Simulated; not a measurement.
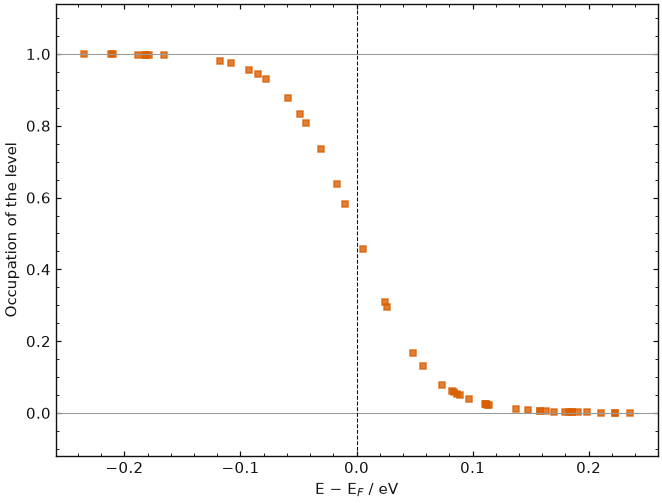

Occupations of the one-electron levels of the k mesh against their energy, from a run on Se, space group P6_3/mmc (No. 194), 2 atoms in the cell, with the program.

**Which smearing scheme was used (Fermi-Dirac, Gaussian, Methfessel-Paxton or cold), and about what width?**

Fermi-Dirac smearing with a width of 0.03 eV. The occupations stay between 0 and 1 and have long exponential tails; the slope at the Fermi level is 1/(4 × width).

Run time: the run behind this (2 atoms in its input) took 41 s of wall time on one thread of Arm Neoverse V2, with a peak memory of 0.72 GiB. The host was shared, so the time is rough. The program was a development build.
